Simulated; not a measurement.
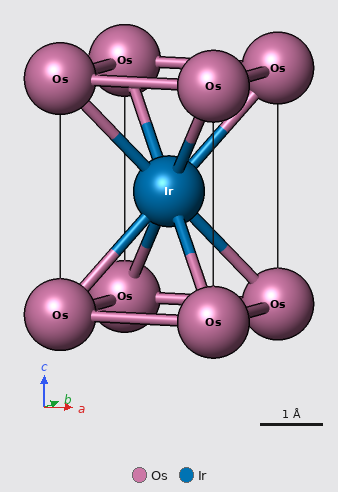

The input geometry (ball-and-stick view of the cell of the calculation, seen slightly off an axis). An atom can appear more than once, as a periodic image. Near neighbours in the periodic cell (some may lie outside the picture): Os has 8 Ir at 2.72 Å and 4 Os at 2.70 Å; Ir has 4 Ir at 2.70 Å and 8 Os at 2.72 Å.

**Single-point calculation, with input and output: IrOs**

The run: single-point calculation of IrOs (P4/mmm, 2 atoms in the cell). Method and program: DFT, r2SCAN, plane waves, PAW, no spin polarisation.

The structure was made by swapping elements on the sites of another compound; it need not be a known phase.

### The input
```yaml
crystal:
  lattice:
    - [2.7011748628, 0.0, 0.0]
    - [0.0, 2.7011748628, 0.0]
    - [0.0, 0.0, 3.864899252]
  atoms:
    - { symbol: Os, position: [0.0, 0.0, 0.0] }
    - { symbol: Ir, position: [0.5, 0.5, 0.5] }
basis:
  ecutwfc: 500
kpoints:
  mp_grid: { grid: [25, 25, 18] }
hamiltonian:
  xc: r2scan
scf:
  occupations: { method: gaussian, width: 0.1 }
output:
  forces: true
  eigenvalues: true
  stress: true
```

Run on 1 thread of Arm Neoverse V2, 24 GiB of memory available, shared host.

Launched with:
```bash
dft run input.yaml --threads 1 --pin off --max-ram 3072MiB --backend cpu --events-out ev --progress --plain --runs-dir out
```

### The program's output
```
Engine: dft, aarch64-unknown-linux-gnu
Pseudopotentials: kind: paw
Pseudopotential: Os, paw, valence charge 16, recommended cutoff 500 eV (meta_gga), Os.paw
Pseudopotential: Ir, paw, valence charge 17, recommended cutoff 500 eV (meta_gga), Ir.paw
Functional definition: r2SCAN
  parameter k0 = 0.174
  parameter k1 = 0.065
  parameter a1 = 4.9479
  exchange = r2scan_x(k0 = k0, k1 = k1, a1 = a1)
  correlation = r2scan_c
Crystal: 2 atoms, lattice volume = 28.200 Å³
Basis set: ecut = 500 eV, 683 PW (Γ), exchange–correlation on 80×80×120 points (64 copies of the dense FFT grid, shifted against one another)
Bands: 21, of which v1, the nominal top of the filled ones, is band 17 counted from 1 (16 counted from 0)
Symmetry: 16 space group operations
Space group: P4/mmm (ITA 123), of the structure as read, at distance tolerance 3.0e-5 Å
k-points: 910 of 11250
Non-local potential: Os, projectors of the file, l = 0: 3, l = 1: 2, l = 2: 2, l = 3: 1
Non-local potential: Ir, projectors of the file, l = 0: 3, l = 1: 2, l = 2: 2, l = 3: 1
PAW form: soft (Blöchl's): semilocal exchange-correlation on the pseudo side does not see the compensation charge
PAW frozen core: Os, regenerated for the run's functional (the file was generated under x = pbe(κ = 0.804, μ = 0.2195149727645171), c = pbe(β = 0.06672455060314922))
PAW frozen core: Ir, regenerated for the run's functional (the file was generated under x = pbe(κ = 0.804, μ = 0.2195149727645171), c = pbe(β = 0.06672455060314922))
PAW one-centre angular grid: Os, 590 points (default); XC on 160 Gauss nodes
PAW one-centre angular grid: Ir, 590 points (default); XC on 160 Gauss nodes
Initial density: superposition of atomic densities (neutral atoms: chi_scale 0, normalization atom), corrected by the library's trained network
Initial wavefunctions: pseudopotential atomic-orbital guess
Functional: x = r2scan, c = r2scan; τ floored in thin density (d = 2e-4 eV/Å³)
SCF iter   1: F=—  HF=-23346.206894 eV  |F-HF|=—  |Δ(HF+E_count)|=         —  Δρ=1.11e-2  dr2=1.59e-2  dr2_τ=6.27e-2  ethr=1.77e-3  ⟨swp⟩=5.0  Hψ=75843  notcnv=0
preconditioner: auto → none  [metal: Δε(μ)=0.002 eV  Ē_g=8.532 eV  σ=0.100 eV  W_gap=0.01  n_scr=6 (ndim 8)  ℏωp=28.8 eV  f_vac=0.000  D(μ)=1.48/eV (n_scr^D=14)  sad-step TF]
SCF iter   2: F=—  HF=-23346.253741 eV  |F-HF|=—  |Δ(HF+E_count)|=   4.68e-2  Δρ=6.32e-3  dr2=4.48e-3  dr2_τ=9.79e-4  ethr=4.80e-5  ⟨swp⟩=2.0  Hψ=36452  notcnv=0  defer=187
SCF iter   3: F=—  HF=-23346.259886 eV  |F-HF|=—  |Δ(HF+E_count)|=   6.14e-3  Δρ=8.35e-3  dr2=4.29e-2  dr2_τ=4.57e-3  ethr=1.36e-5  ⟨swp⟩=2.0  Hψ=29481  notcnv=0  defer=187  recentre
SCF iter   4: F=—  HF=-23346.254633 eV  |F-HF|=—  |Δ(HF+E_count)|=   5.25e-3  Δρ=8.84e-4  dr2=2.41e-4  dr2_τ=4.91e-5  ethr=1.36e-5  ⟨swp⟩=2.0  Hψ=26527  notcnv=0  defer=187
SCF iter   5: F=—  HF=-23346.254649 eV  |F-HF|=—  |Δ(HF+E_count)|=   1.55e-5  Δρ=3.07e-4  dr2=1.08e-5  dr2_τ=2.82e-6  ethr=7.30e-7  ⟨swp⟩=2.4  Hψ=29384  notcnv=0  defer=192
SCF iter   6: F=—  HF=-23346.254648 eV  |F-HF|=—  |Δ(HF+E_count)|=   4.08e-7  Δρ=7.08e-5  dr2=5.33e-7  dr2_τ=1.62e-7  ethr=3.27e-8  ⟨swp⟩=2.0  Hψ=26601  notcnv=0  defer=192
SCF iter   7: F=-23346.254649 eV  HF=-23346.254649 eV  |F-HF|=3.97e-10  |Δ(HF+E_count)|=   8.35e-7  Δρ=1.12e-5  dr2=2.97e-8  dr2_τ=3.83e-9  ethr=3.03e-10  ⟨swp⟩=6.3  Hψ=83164  notcnv=0
SCF 1 converged in 7 iterations: F = -23346.254649 eV  dr2 = 2.97e-8
  greatest PAW one-centre occupation: 1.000 electrons in one spin orbital (limit 2), on the Os atom at site 0 (counted from 0), in its partial waves of l = 0
```

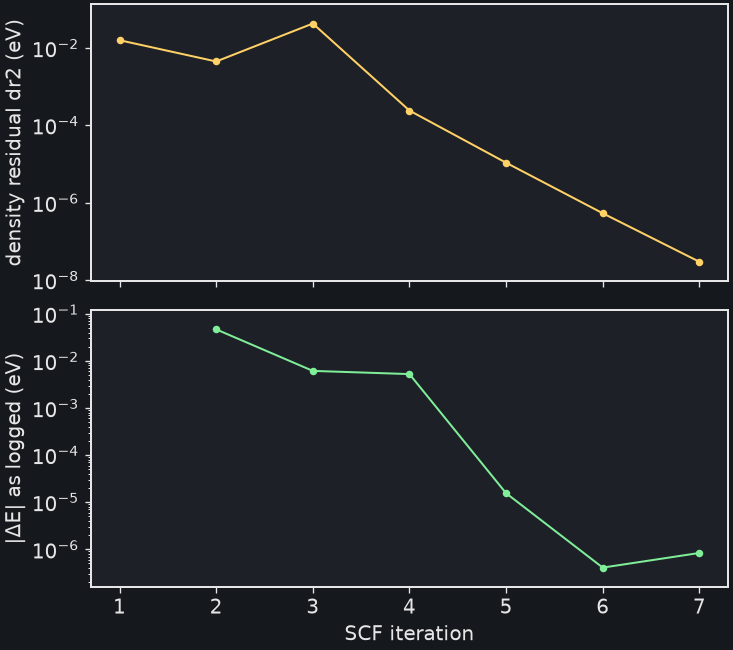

Convergence of the self-consistent field: density residual dr2 and size of the energy change against the SCF iteration. The residual comes down, with one marked jump up, by a factor of about 10, at step 3.

```
SCF converged after 7 iterations
Free energy (F): -23346.254649 eV
Harris-Foulkes:  -23346.254649 eV  (|F-HF|=3.97e-10)
Internal energy: -23346.247395 eV  (E = F + TS)
E sigma→0 (E₀):  -23346.251022 eV
Entropy (-TS):   -0.007254 eV (-3.627 meV/atom)
Fermi energy:    25.653569 eV
--- Per-component energies (eV) ---
  E_band       = -184.717791
  E_kinetic    = 1186.883077
  E_local      = -1858.026999  (includes V_loc(G=0)·N_el)
  E_nonlocal   = 72.063624
  E_hartree    = 739.745960
  E_xc         = -508.609904
  E_vxc        = -648.051816  (∫ρ·V_xc dr)
  E_paw        = -18288.589944  (= ΣΔE_a)
  E_vpaw       = -456.170577  (= ΣTr[D̂ρ^β])
  E_aug_tail   = -0.000153  (compensation charges beyond the density's cutoff)
  E_vtau       = 39.097518  (kinetic-family band-sum trace: ∫τ·v_τ [+ j·A + Jᵃ·Aᵃ] dr)
  E_ewald      = -4689.011148
  E_core_change = -0.701906  (= ΣΔE_core)
  E_smearing   = -0.007254  (= −TS)
  E_closure    = 0.000000  (closes the sum)
  Σ components = -23346.254649   (vs F -23346.254649, Δ=0.00e0)
--- Forces (eV/Å), atoms counted from 1 ---
  atom   1  Os    -0.00000000     0.00000000     0.00000000
  atom   2  Ir     0.00000000    -0.00000000     0.00000000
  max |Σ_I F_I| component: 4.22e-29 eV/Å
--- Stress (GPa, compression-positive) ---
       -0.000130       0.000000       0.000000
        0.000000      -0.000130       0.000000
        0.000000       0.000000       0.046320
  P = ⅓ Tr σ = 0.0154 GPa (0.154 kbar)
--- Band table (eV; the first three rows and the last of 910) ---
  k-point 0: bands = ["-69.2942", "-62.9346", "-25.6305", "-25.3194", "-25.3194", "-21.7076", "-21.4218", "-21.4218", "14.1673", "17.4914", "18.1520", "21.9165", "22.0173", "22.0173", "24.8079", "24.8508", "27.4380", "27.4419", "28.0427", "28.0427", "37.3592"]
  k-point 1: bands = ["-69.2942", "-62.9346", "-25.6293", "-25.3192", "-25.3192", "-21.7100", "-21.4221", "-21.4221", "14.2165", "17.5133", "18.1730", "21.8771", "22.0447", "22.0447", "24.7588", "24.8626", "27.2442", "27.4209", "27.9543", "27.9543", "37.6185"]
  k-point 2: bands = ["-69.2941", "-62.9347", "-25.6259", "-25.3186", "-25.3186", "-21.7167", "-21.4230", "-21.4230", "14.3628", "17.5761", "18.2358", "21.7622", "22.1267", "22.1267", "24.6140", "24.8975", "26.7128", "27.3711", "27.7043", "27.7043", "38.3355"]
  k-point 909: bands = ["-69.2402", "-62.8580", "-25.7356", "-25.7352", "-25.4932", "-21.9854", "-21.9852", "-21.6501", "19.0892", "19.4615", "20.5729", "20.5932", "21.1000", "21.1300", "23.6440", "24.6844", "27.2775", "28.7807", "34.1102", "34.8768", "35.5788"]
```

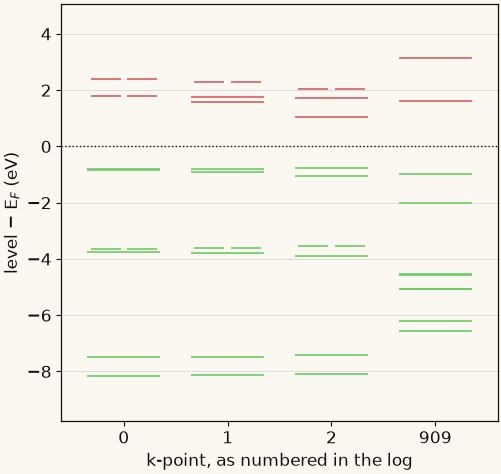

Kohn–Sham levels near the Fermi level (dotted) at the few k-points that the log prints; levels within 0.02 eV of each other stand side by side. The system is metallic on the full mesh.

### Summary

- outcome: converged
- space group (tolerance 0.01 Å): P4/mmm (123)
- electrons treated: 33
- free energy: −23346.2546 eV
- Fermi energy: 25.654 eV
- gap on the k-point mesh: none (metallic)
- pressure: 0.02 GPa
- largest force (length of the vector): under 0.001 eV/Å
- wall time: 48 s
- peak memory: 0.8 GiB

### Notes

Settings chosen away from the usual ones: kpoints.mp_grid.grid set to [25, 25, 18] (from [20, 20, 14]). Spin–orbit coupling is left out, which matters for Ir and Os.
